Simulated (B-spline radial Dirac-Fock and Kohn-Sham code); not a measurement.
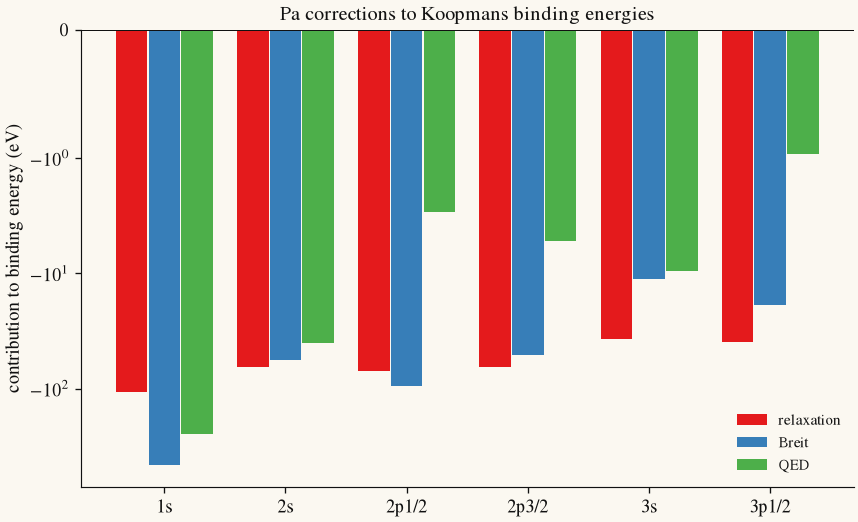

**Figure.** Bars give the relaxation, Breit and QED contributions (eV) to the binding energies of the deepest subshells, counted from the Koopmans value, on an axis that is logarithmic beyond ±1 eV. System: neutral protactinium, configuration [Rn] 5f2 6d3, which is not the ground configuration. The calculation used Dirac–Fock ΔSCF (average of configuration, Fermi nucleus, Breit and QED terms, no correlation) (a B-spline radial atomic code). Open shells are averaged over j.

For 1s (bound by 112.60 keV) relaxation contributes −106 eV, the Breit interaction −462 eV and QED −246 eV, so Breit is the largest correction there. For 3p1/2 the three are −39.0 eV, −19 eV and −0.97 eV. Relaxation is largest in size for 1s.
